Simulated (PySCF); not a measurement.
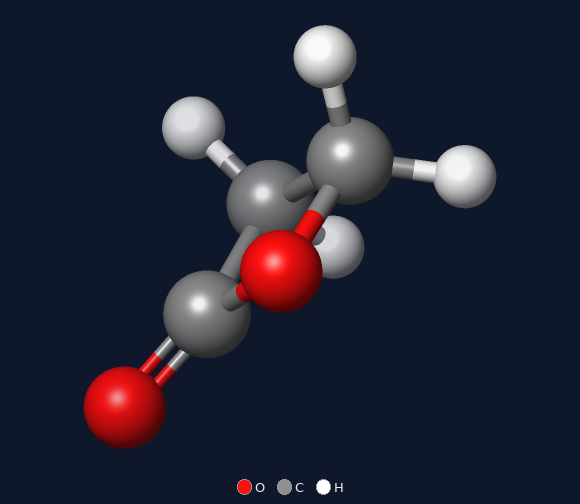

A ball-and-stick model of a molecule.

Computed geometry: PBE0-D3(BJ)/def2-SVP optimisation. No frequency run is at hand to confirm it as a minimum.

> What is the molecular formula?

C₃H₄O₂, 9 atoms: 3 carbon, 4 hydrogen and 2 oxygen.

> What is the point group of this geometry?

Cs.

> Does it have rings?

Independent rings (smallest set): 1 of 4 members.

> Name some functional groups or characteristic bonds that it holds.

Among them: ester.

The parts below concern this one geometry. Atoms keep their numbers from picture to picture.

**Geometry**

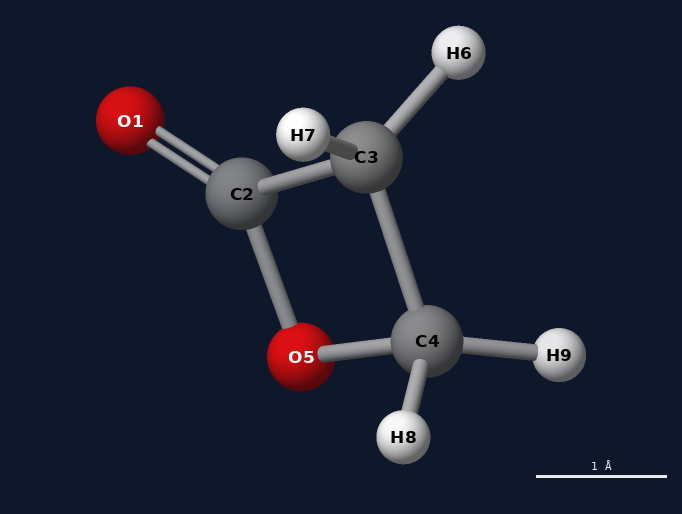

Atoms carry their numbers in the input. No frequency run is at hand to confirm it as a minimum.

> Describe the coordination of atom 5.

O5 has 2 neighbours (C2 at 1.36, C4 at 1.45 Å); the arrangement is bent.

> What is the dihedral angle C2–C3–C4–O5?

0° in size, that is syn (eclipsed).

**Polarisability**

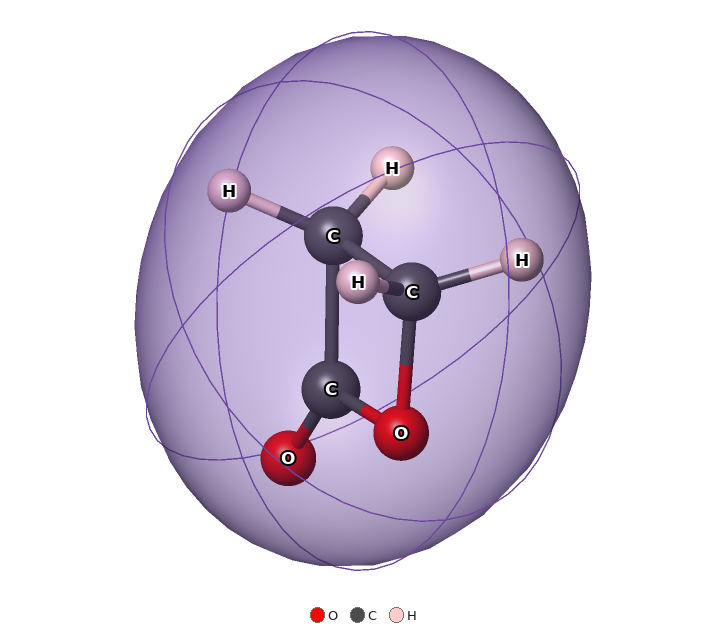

The ellipsoid shows the static dipole polarisability: its half-axes are proportional to the principal values. No frequency run is at hand to confirm it as a minimum. Method: PBE0/def2-SVPD (PySCF 2.14.0).

> How large and how anisotropic is the polarisability?

Principal values 32.3, 39.3, 50.3 bohr³; mean 40.6 bohr³ (6.02 Å³); anisotropy 15.8 bohr³, so the longest axis is 1.56 times the shortest.

**Quadrupole coupling**

No frequency run is at hand to confirm it as a minimum. Electric field gradients from the ground-state density, PBE0/pcSseg-1 in chloroform (IEF-PCM) (PySCF 2.14.0), non-relativistic apart from any core potentials.

Give the largest field-gradient component, the quadrupole coupling constant and the asymmetry for 17O at O1 (Q = −25.6 mb), 17O at O5 (Q = −25.6 mb), 2H at H6 (Q = 2.86 mb), 2H at H8 (Q = 2.86 mb).

| atom | V_zz (a.u.) | e²qQ/h (MHz) | η |
| --- | --- | --- | --- |
| O1 | −1.390 | 8.36 | 0.16 |
| O5 | 1.519 | −9.14 | 0.53 |
| H6 | 0.290 | 0.195 | 0.01 |
| H8 | 0.280 | 0.188 | 0.05 |

**NMR shielding**

The questions are on isotropic NMR shieldings of the H atoms. No frequency run is at hand to confirm it as a minimum. Properties computed with GIAO PBE0/pcSseg-1 NMR shielding, non-relativistic, IEF-PCM chloroform (PySCF 2.14.0).

List the isotropic NMR shieldings of the H atoms.

```
atom  σ (ppm)
  H6    27.76
  H7    27.76
  H8    27.04
  H9    27.04
```

Wall-clock times with 9 atoms in the input: PBE0/pcSseg-1 NMR shielding, 17 s; TDDFT PBE0/def2-SVPD, 28 s; PBE0-D3(BJ)/def2-SVP geometry optimisation, 28 s. They ran on one thread (processor not recorded). The times give a sense of scale, and aren't a controlled comparison.
